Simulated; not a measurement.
## BPd3C (built on the sites of a database entry of AlPt3C): a soft mode frozen in

Which phase does BPd3C (built on the sites of a database entry of AlPt3C) fall into along its unstable mode, and how much energy does it gain?

Program: an electronic-structure code. Level of theory: DFT PBEsol, scalar-relativistic, plane waves, PAW. Results are calculated unless marked as measured.

The structure was built from a prototype and need not be the compound's stable phase.

## Step 1: The starting structure

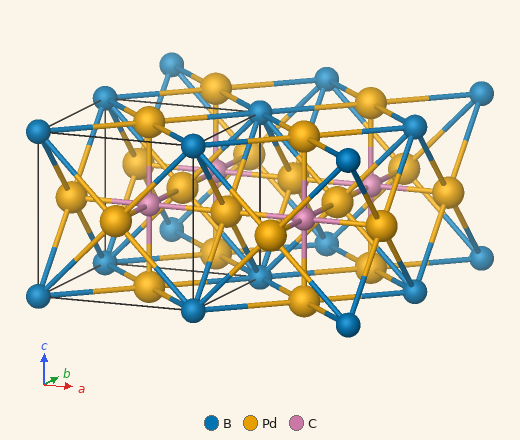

The cell as given, slightly off an axis (boron blue, palladium orange, carbon pink). 2×2×1 cells are drawn. Some periodic images of atoms are drawn too.

## Step 2: The dispersion

The cell comes from relaxations at this level that are not shown. Stability and thermal properties need the whole zone. Linear response on a 2×2×2 q mesh gives force constants as far as a supercell of that size would.

input.yaml reads:

```yaml
crystal:
  lattice:
    - [4.0038716247, 0.0, 0.0]
    - [0.0, 4.0038716247, 0.0]
    - [0.0, 0.0, 4.0038716247]
  atoms:
    - { symbol: B, position: [0.0, 0.0, 0.0] }
    - { symbol: Pd, position: [0.0, 0.5, 0.5] }
    - { symbol: Pd, position: [0.5, 0.0, 0.5] }
    - { symbol: Pd, position: [0.5, 0.5, 0.0] }
    - { symbol: C, position: [0.5, 0.5, 0.5] }
kpoints:
  mp_grid: { grid: [8, 8, 8] }
hamiltonian:
  xc: pbesol
scf:
  occupations: { method: methfessel_paxton, width: 0.15 }
output:
  eigenvalues: true
phonons:
  method: dfpt
  qmesh: [2, 2, 2]
  temperatures: { t_max: 1000, t_step: 50 }
  qpath:
    path:
      - [[0.0, 0.0, 0.0], [0.0, 0.5, 0.0], [0.5, 0.5, 0.0], [0.0, 0.0, 0.0], [0.5, 0.5, 0.5], [0.0, 0.5, 0.0]]
      - [[0.5, 0.5, 0.5], [0.5, 0.5, 0.0]]
    npoints: 10
```

Run with:

```
$ dft run input.yaml --threads 8 --pin off --max-ram 14336MiB --backend cpu --events-out ev --progress --plain --runs-dir out
```

Numbers of over 12 decimals in the logs are rounded to 6 here.

Log:

```text
Engine: dft, aarch64-unknown-linux-gnu
Pseudopotentials: kind: paw
Pseudopotential: B, paw, valence charge 3, recommended cutoff 420 eV (normal), B.paw
Pseudopotential: Pd, paw, valence charge 18, recommended cutoff 420 eV (normal), Pd.paw
Pseudopotential: C, paw, valence charge 4, recommended cutoff 420 eV (normal), C.paw
Functional definition: PBEsol
  exchange = pbesol_x
  correlation = pbesol_c
Crystal: 5 atoms, lattice volume = 64.186 Å³
Basis set: ecut = 420 eV, 1237 PW (Γ), exchange–correlation on 54×54×54 points (8 copies of the dense FFT grid, shifted against one another)
Bands: 37, of which v1, the nominal top of the filled ones, is band 31 counted from 1 (30 counted from 0)
Symmetry: 48 space group operations
k-points: 35 of 512
Non-local potential: B, projectors of the file, l = 0: 2, l = 1: 2, l = 2: 1
Non-local potential: Pd, projectors of the file, l = 0: 2, l = 1: 2, l = 2: 2, l = 3: 1
Non-local potential: C, projectors of the file, l = 0: 2, l = 1: 2, l = 2: 1
PAW form: soft (Blöchl's): semilocal exchange-correlation on the pseudo side does not see the compensation charge
PAW frozen core: B, regenerated for the run's functional, and the local potential with it (the file was generated under x = pbe(κ = 0.804, μ = 0.219515), c = pbe(β = 0.066725))
PAW frozen core: Pd, regenerated for the run's functional, and the local potential with it (the file was generated under x = pbe(κ = 0.804, μ = 0.219515), c = pbe(β = 0.066725))
PAW frozen core: C, regenerated for the run's functional, and the local potential with it (the file was generated under x = pbe(κ = 0.804, μ = 0.219515), c = pbe(β = 0.066725))
PAW one-centre angular grid: B, 110 points (default); XC on 64 Gauss nodes
PAW one-centre angular grid: Pd, 590 points (default); XC on 64 Gauss nodes
PAW one-centre angular grid: C, 110 points (default); XC on 64 Gauss nodes
Initial density: superposition of atomic densities (neutral atoms: chi_scale 0, normalization atom), corrected by the library's trained network
Initial wavefunctions: pseudopotential atomic-orbital guess
Functional: x = pbesol(κ = 0.804, μ = 0.123457), c = pbesol(β = 0.046)
SCF iter   1: F=—  HF=-21114.768589 eV  |F-HF|=—  |Δ(HF+E_count)|=         —  Δρ=1.22e-2  dr2=1.20e-1  ethr=1.77e-3  ⟨swp⟩=5.0  Hψ=4912  notcnv=0
preconditioner: auto → Kerker (q_TF=auto, 2.705 Å⁻¹)  [metal: Δε(μ)=0.052 eV  Ē_g=7.855 eV  σ=0.150 eV  W_gap=0.28  n_scr=18 (ndim 8)  ℏωp=28.2 eV  f_vac=0.000  D(μ)=3.15/eV (n_scr^D=26)]
SCF iter   2: F=—  HF=-21114.748699 eV  |F-HF|=—  |Δ(HF+E_count)|=   1.99e-2  S|Δr|=    0.00e0  Δρ=6.81e-3  dr2=4.10e-2  ethr=1.97e-4  ⟨swp⟩=1.0  Hψ=1575  notcnv=0
SCF iter   3: F=—  HF=-21114.738737 eV  |F-HF|=—  |Δ(HF+E_count)|=   9.96e-3  S|Δr|=    0.00e0  Δρ=7.69e-4  dr2=2.61e-4  ethr=6.72e-5  ⟨swp⟩=2.0  Hψ=1776  notcnv=0
SCF iter   4: F=—  HF=-21114.738691 eV  |F-HF|=—  |Δ(HF+E_count)|=   4.55e-5  S|Δr|=    0.00e0  Δρ=2.64e-4  dr2=5.01e-5  ethr=4.27e-7  ⟨swp⟩=2.1  Hψ=1989  notcnv=0
SCF iter   5: F=—  HF=-21114.738683 eV  |F-HF|=—  |Δ(HF+E_count)|=   8.36e-6  S|Δr|=    0.00e0  Δρ=5.59e-5  dr2=1.62e-6  ethr=8.22e-8  ⟨swp⟩=2.4  Hψ=1840  notcnv=0
SCF iter   6: F=—  HF=-21114.738690 eV  |F-HF|=—  |Δ(HF+E_count)|=   6.98e-6  S|Δr|=    0.00e0  Δρ=1.48e-5  dr2=2.08e-7  ethr=2.66e-9  ⟨swp⟩=2.0  Hψ=1619  notcnv=0  defer=1
SCF iter   7: F=—  HF=-21114.738690 eV  |F-HF|=—  |Δ(HF+E_count)|=   1.95e-8  S|Δr|=    0.00e0  Δρ=3.29e-6  dr2=6.20e-9  ethr=3.40e-10  ⟨swp⟩=1.7  Hψ=1510  notcnv=0  defer=1
SCF iter   8: F=—  HF=-21114.738690 eV  |F-HF|=—  |Δ(HF+E_count)|=  2.69e-10  S|Δr|=    0.00e0  Δρ=5.64e-7  dr2=1.38e-10  ethr=1.02e-11  ⟨swp⟩=1.6  Hψ=1435  notcnv=0  defer=1
SCF iter   9: F=-21114.738690 eV  HF=-21114.738690 eV  |F-HF|=1.09e-11  |Δ(HF+E_count)|=  1.09e-11  S|Δr|=    0.00e0  Δρ=1.04e-7  dr2=7.14e-12  ethr=1.00e-12  ⟨swp⟩=9.4  Hψ=6035  notcnv=0
SCF 1 converged in 9 iterations: F = -21114.738690 eV  dr2 = 7.14e-12
  greatest PAW one-centre occupation: 0.999 electrons in one spin orbital (limit 2), on the Pd atom at site 2 (counted from 0), in its partial waves of l = 0
phonons: the bands overlap, so this run is a metal and interpolates without the dipole-dipole term. If the crystal is really an insulator or semiconductor, its LO-TO splitting is missing
NSCF: frozen V_eff on 35 k-points
WARN: eigensolver did not converge (k=4): 1 band(s) unlocked after 20 sweeps at ethr=1.36e-12 eV (storage-precision floor; scheduled 1.00e-12 eV) (lowest unlocked band 36, counted from 0; max residual 4.67e-6 eV among the unlocked bands, 4.67e-6 eV over every band; other slots of this pass that fall short are told together in one closing line; warning suppressed until the next SCF loop or pass starts)
NSCF: frozen V_eff on 125 k-points
DFPT response loops at q = (0, 0, 0) (fractional): preconditioner auto → Kerker (q_TF=auto, 2.705 Å⁻¹) (partly filled bands, converged f_vac=0.000); β = 1.00, the filter's whole step (`scf.mixing.beta` (0.50) is not read by the response loops under this deck's `scf.mixing.preconditioner`; to damp them name `kerker` or `kerker_dos`, under which they read `scf.mixing.beta`, and type it under 1.00, their step now; both keys bind the ground state too); Broyden in place of MSR1
NSCF: frozen V_eff on 250 k-points
DFPT response loops at q = (0, 0, -0.5) (fractional): mixed as the last ones told, above
NSCF: frozen V_eff on 250 k-points
DFPT response loops at q = (0, -0.5, -0.5) (fractional): mixed as the last ones told, above
NSCF: frozen V_eff on 250 k-points
DFPT response loops at q = (-0.5, -0.5, -0.5) (fractional): mixed as the last ones told, above
SCF converged after 9 iterations
Stability not checked: this state was not tested for a lower state beside it, because cold or Methfessel-Paxton smearing, or corrected tetrahedra, fill the levels in a way that the test cannot read (fill_not_monotonic; see scf.lower_state_search)
Free energy (F): -21114.738690 eV
Harris-Foulkes:  -21114.738690 eV  (|F-HF|=1.09e-11)
Internal energy: -21114.742141 eV  (E = F + TS)
E sigma→0 (E₀):  -21114.739553 eV
Entropy (-TS):   0.003451 eV (0.690 meV/atom)
Fermi energy:    16.123938 eV
--- Per-component energies (eV) ---
  E_band       = -595.536762
  E_kinetic    = 1664.957786
  E_local      = -6972.479147  (includes V_loc(G=0)·N_el)
  E_nonlocal   = 699.129395
  E_hartree    = 2867.990008
  E_xc         = -578.723481
  E_vxc        = -725.825512  (∫ρ·V_xc dr)
  E_paw        = -11224.935390  (= ΣΔE_a)
  E_vpaw       = -997.300174  (= ΣTr[D̂ρ^β])
  E_aug_tail   = 0.000637  (compensation charges beyond the density's cutoff)
  E_ewald      = -7571.625333
  E_core_change = 0.943384  (= ΣΔE_core)
  E_smearing   = 0.003451  (= −TS)
  E_closure    = 0.000000  (closes the sum)
  Σ components = -21114.738690   (vs F -21114.738690, Δ=0.00e0)
--- Band table (eV; the first three rows and the last of 35) ---
  k-point 0: bands = [... 27 lower, 15.0689, 15.0689, 15.0689, 15.2073, 16.8770, 16.8770, 16.8770, 17.0067, ... 2 higher]
  k-point 1: bands = [... 27 lower, 15.0691, 15.1081, 15.2592, 15.2592, 16.4705, 17.0806, 17.0806, 17.7518, ... 2 higher]
  k-point 2: bands = [... 27 lower, 14.8288, 15.0696, 15.7065, 15.7065, 16.6550, 17.5778, 17.5778, 18.3793, ... 2 higher]
  k-point 34: bands = [... 27 lower, 14.1610, 14.9808, 14.9808, 14.9808, 15.5653, 18.4970, 18.4970, 18.4970, ... 2 higher]
--- Phonons (Γ-DFPT): 4 representative perturbations + reference (Σ response iterations 14) ---
  ASR residual: 6.262e-5 → 0.000e0 eV/Å²; symmetrization residual: 4.958e-6 eV/Å²
  ASR residual per site (eV/Å²): 1.85e-5 6.26e-5 6.26e-5 6.26e-5 2.98e-5
  Γ frequencies (cm⁻¹): -294.90 -294.90 -294.90 -98.08 -98.08 -98.08 0.00 0.00 0.00 57.09 57.09 57.09 453.38 453.38 453.38
--- Phonons (arbitrary-q DFPT): 4 irreducible q on the 2×2×2 mesh ---
  q = [0.0000, 0.0000, 0.0000] (star 1, of the zone-centre solve; hermiticity 5.14e-7, symmetrization 1.16e-12): -294.90 -294.90 -294.90 -98.08 -98.08 -98.08 -0.00 -0.00 0.00 57.09 57.09 57.09 453.38 453.38 453.38
  q = [0.0000, 0.0000, -0.5000] (star 3, 9 solved perturbations in 975 linear systems a pass and spin channel, the states on 125 of 512 k-point pairs; hermiticity 4.79e-7, symmetrization 5.40e-12): -280.51 -280.51 -161.07 -126.96 -103.05 -103.05 -102.56 -79.90 -79.90 99.92 99.92 219.64 458.88 458.88 688.29
  q = [0.0000, -0.5000, -0.5000] (star 3, 9 solved perturbations in 975 linear systems a pass and spin channel, the states on 125 of 512 k-point pairs; hermiticity 3.61e-7, symmetrization 5.26e-12): -272.50 -237.59 -237.59 -135.14 -116.44 -114.56 -114.56 -57.74 -57.74 128.41 191.02 257.74 466.33 704.40 704.40
  q = [-0.5000, -0.5000, -0.5000] (star 1, 4 solved perturbations in 350 linear systems a pass and spin channel, the states on 125 of 512 k-point pairs; hermiticity 7.03e-9, symmetrization 5.00e-12): -252.92 -252.92 -252.92 -119.25 -119.25 -119.25 107.46 107.46 107.46 188.13 188.13 305.64 712.03 712.03 712.03
  sum rule: each row above includes the acoustic sum rule's correction from the zone centre's row sums; it moved no ω² by more than (0.82 cm⁻¹)²
  mesh force constants: q→R imaginary residual 3.77e-18; ASR residual 6.262e-5 → 0.000e0 eV/Å²; symmetrization residual 2.842e-14 eV/Å²
  interpolated dispersion: 62 rows × 15 modes
  density of states and harmonic sums: on the 16×16×16 q-mesh, interpolated from the force constants of a 2×2×2 supercell (no non-analytic term)
  largest difference from the sums on the solved wave vectors: F 5.22e-3 eV, S 6.56e-6 and C_V 1.29e-5 eV/K
  zero-point energy: 0.143847 eV/cell   skipped modes (ω ≤ 0): 1390, of them read as no rigid motion or as one in doubt: 1387 (8.514e0 modes/cell left out, lowest -294.90 cm⁻¹)   left out of the sums: 5.68e-1 of the cell's modes: C_V's classical limit lies that fraction below 3 k_B per atom; for a crystal, a wire or a layer, F and S can be off by more, and a phonons.interpolated_qmesh denser along its periods is the remedy for the sampling
```

Run time: 91 s. Hardware: 8 threads of Arm Neoverse V2, shared host; peak memory 1.1 GiB.

This step gave:

```yaml
volume_per_atom: 12.84 Å³
gap_on_the_k_mesh: 0 eV
sum_rule_residual_before_enforcement: 6.26e-5 eV/Å²
lowest_frequency_on_the_path: -294.9 cm⁻¹
point_group: m-3m
highest_frequency_on_the_path_or_at_a_solved_wavevector: 712.0 cm⁻¹
highest_optical_mode_at_the_zone_centre_no_lo_to_term: 453.4 cm⁻¹
lowest_optical_zone_centre_mode: -294.9 cm⁻¹
lowest_mode_on_the_q_mesh_acoustic_modes_at_gamma_apart: -294.9 cm⁻¹
```

Frequencies (cm⁻¹) solved at each irreducible wavevector; negative means imaginary. Frequencies by wavevector, by row:

```
q in reciprocal lattice units  star  mode 1  mode 2  mode 3  mode 4  mode 13  mode 14  mode 15
                        0 0 0     1  -294.9  -294.9  -294.9   -98.1    453.4    453.4    453.4
                     0 0 -0.5     3  -280.5  -280.5  -161.1    -127    458.9    458.9    688.3
                  0 -0.5 -0.5     3  -272.5  -237.6  -237.6  -135.1    466.3    704.4    704.4
               -0.5 -0.5 -0.5     1  -252.9  -252.9  -252.9  -119.2      712      712      712
```

Interpolated from a 2×2×2 q mesh, rough between the solved points. Phonon branches along the path, in cm⁻¹:

```
    point  branch 1  branch 2  branch 3  branch 4  branch 12  branch 13  branch 14  branch 15
        Γ      -295      -295      -295       -98         57        453        453        453
        X      -280      -280      -161      -127        220        459        459        688
        M      -272      -238      -238      -135        258        466        704        704
        Γ      -295      -295      -295       -98         57        453        453        453
        R      -253      -253      -253      -119        306        712        712        712
        X      -280      -280      -161      -127        220        459        459        688
jump to R      -253      -253      -253      -119        306        712        712        712
        M      -272      -238      -238      -135        258        466        704        704
```

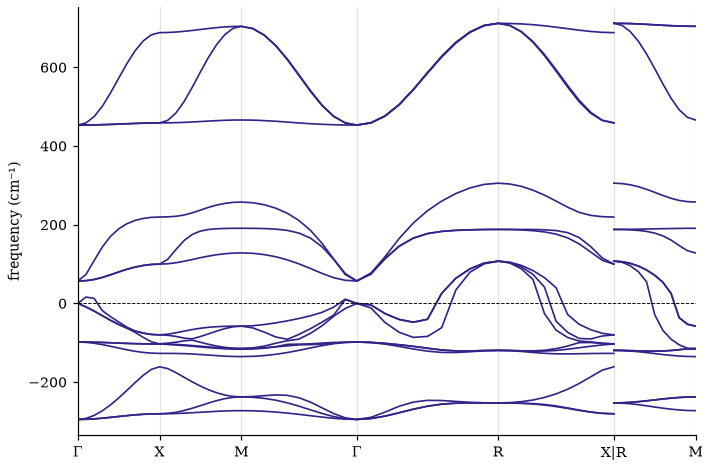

Phonon branches along the path.

Symmetry leaves 4 wavevectors to solve. The lowest mode among them, the acoustic zeros apart, lies at Γ and is imaginary, 294.9i cm⁻¹, so the energy falls along it.

## Step 3: The mode frozen in, largest atomic shift 0 Å

The mode followed lies at Γ with frequency 294.9i cm⁻¹ and is 3-fold degenerate, the softest among the wavevectors solved. At small amplitude the distorted cell has space group no. 99 by a symmetry search on the positions. The undistorted cell that holds it gives the zero of energy on the same k mesh.

input.yaml, the sections that differ from step 2:

```yaml
output:
  forces: true
  stress: true
  eigenvalues: true
# crystal, kpoints, hamiltonian, scf: as in step 2
# phonons: removed
```

Log:

```text
[...]
Crystal: 5 atoms, lattice volume = 64.186 Å³
Basis set: ecut = 420 eV, 1237 PW (Γ), exchange–correlation on 54×54×54 points (8 copies of the dense FFT grid, shifted against one another)
Bands: 37, of which v1, the nominal top of the filled ones, is band 31 counted from 1 (30 counted from 0)
Symmetry: 48 space group operations
[...]
k-points: 35 of 512
[...]
k-point 0: bands = [... 27 lower, 15.0689, 15.0689, 15.0689, 15.2073, 16.8770, 16.8770, 16.8770, 17.0067, ... 2 higher]
  k-point 1: bands = [... 27 lower, 15.0691, 15.1081, 15.2592, 15.2592, 16.4706, 17.0806, 17.0806, 17.7518, ... 2 higher]
  k-point 2: bands = [... 27 lower, 14.8288, 15.0696, 15.7065, 15.7065, 16.6550, 17.5778, 17.5778, 18.3793, ... 2 higher]
  k-point 34: bands = [... 27 lower, 14.1610, 14.9808, 14.9808, 14.9808, 15.5653, 18.4970, 18.4970, 18.4970, ... 2 higher]
[key lines of the parts left out:]
SCF converged after 7 iterations
Free energy (F): -21114.738690 eV
Fermi energy:    16.123944 eV
P = ⅓ Tr σ = 0.0025 GPa (0.025 kbar)
```

Wall time 1.2 s (8 threads); peak memory 0.43 GiB; 4.6 s of CPU time.

Numbers from this step:

* pressure: 0.002516 GPa
* energy from the undistorted cell: 0 meV/atom

The run ends at a pressure of 0.00 GPa.

## Step 4: The mode frozen in, largest atomic shift 0.6 Å

The atoms are moved along the unstable eigenvector, the largest shift by 0.6 Å, with the cell fixed.

input.yaml, the sections that differ from step 3:

```yaml
crystal:
  lattice:
    - [4.0038716247, 0.0, 0.0]
    - [0.0, 4.0038716247, 0.0]
    - [0.0, 0.0, 4.0038716247]
  atoms:
    - { symbol: B, position: [0.0, 0.1498549545, 0.0] }
    - { symbol: Pd, position: [0.0, 0.487841744, 0.5] }
    - { symbol: Pd, position: [0.5, 0.0057870792, 0.5] }
    - { symbol: Pd, position: [0.5, 0.487841744, 0.0] }
    - { symbol: C, position: [0.5, 0.5293039858, 0.5] }
# kpoints, hamiltonian, scf, output: as in step 3
```

Log:

```text
[...]
Crystal: 5 atoms, lattice volume = 64.186 Å³
Basis set: ecut = 420 eV, 1237 PW (Γ), exchange–correlation on 54×54×54 points (8 copies of the dense FFT grid, shifted against one another)
Bands: 37, of which v1, the nominal top of the filled ones, is band 31 counted from 1 (30 counted from 0)
Symmetry: 8 space group operations
[...]
k-points: 75 of 512 (time reversal used)
[...]
k-point 0: bands = [... 27 lower, 14.8966, 15.0195, 15.0195, 15.0701, 17.0408, 17.5910, 17.5910, 18.1578, ... 2 higher]
  k-point 1: bands = [... 27 lower, 14.9731, 14.9896, 15.1677, 15.2642, 16.7975, 17.7305, 17.8748, 18.3915, ... 2 higher]
  k-point 2: bands = [... 27 lower, 14.6998, 15.0019, 15.6676, 15.7171, 16.7343, 18.0816, 18.2452, 18.7984, ... 2 higher]
  k-point 74: bands = [... 27 lower, 14.6847, 14.8084, 14.8084, 14.9607, 16.0721, 18.1313, 18.1313, 18.4705, ... 2 higher]
[key lines of the parts left out:]
SCF converged after 7 iterations
Free energy (F): -21115.358662 eV
Fermi energy:    16.235129 eV
P = ⅓ Tr σ = 3.5735 GPa (35.735 kbar)
```

It took 1.8 s on 8 threads; peak memory 0.46 GiB.

Numbers from this step:

| Property | Result |
| --- | --- |
| pressure | 3.574 GPa |
| energy from the undistorted cell | -123.7 meV/atom |

The energy, extrapolated to zero smearing, is -123.65 meV/atom against the undistorted cell.

The run ends at a pressure of 3.57 GPa, with forces up to 1.4 eV/Å.

## Step 5: Energy along the mode, all amplitudes (two of the runs are shown above)

An imaginary frequency means negative curvature, so the energy should fall and then rise again as anharmonic terms take over.

This step gave:

| Property | Result |
| --- | --- |
| depth at the lowest point sampled | 123.7 meV/atom |
| largest atomic shift at that point | 0.6 Å |

Energy from the parent against largest atomic shift:

```
largest atomic shift (Å)  energy from the parent (meV/atom)
                   0.000                                  0
                   0.040                             -0.658
                   0.080                              -2.63
                   0.140                              -7.99
                   0.220                              -19.4
                   0.320                              -40.0
                   0.450                              -75.4
                   0.600                               -124
```

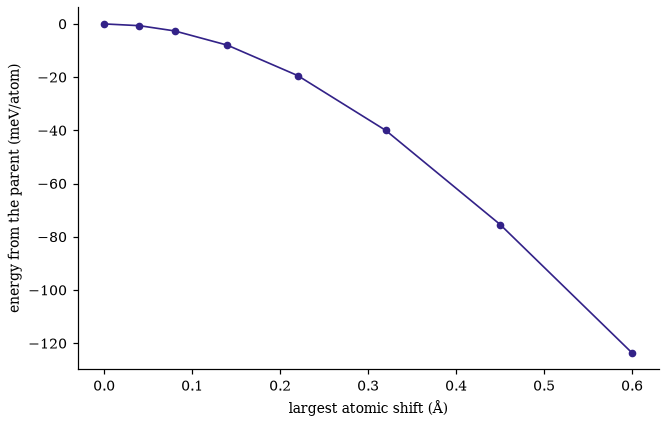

Energy from the parent, plotted against largest atomic shift.

Displacement at unit largest shift by atom:

```
atom  x (Å)  y (Å)  z (Å)  size
  B1   0.00   1.00   0.00  1.00
 Pd2   0.00  -0.08   0.00  0.08
 Pd3   0.00   0.04   0.00  0.04
 Pd4   0.00  -0.08   0.00  0.08
  C5   0.00   0.20   0.00  0.20
```

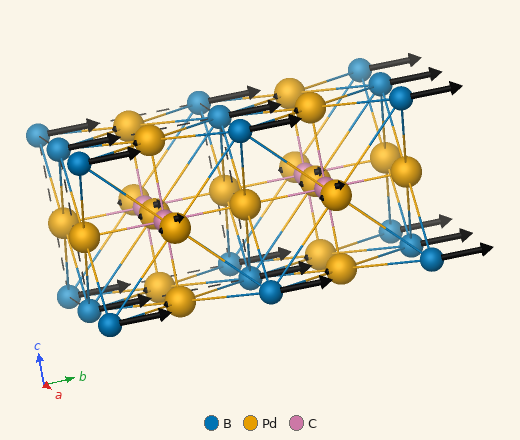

Displacement at unit largest shift as arrows, the longest 1 Å. 2×2×1 cells are drawn. Some periodic images of atoms are drawn too.

The lowest of the steps tried is the last one, at 0.6 Å, 124 meV/atom below the parent; the bottom of the well need not coincide with a step.

(Part 1 of 3 ends here.)

[Logs are printed without paths, hosts, clocks, repeated set-up lines and the standing remarks that a program may print on its own settings, such as how far it seeks lower states.]

[Hosts, paths, dates, database ids (printed as entryN), source tags and the programs' standing remarks are cut or masked in the printed files.]
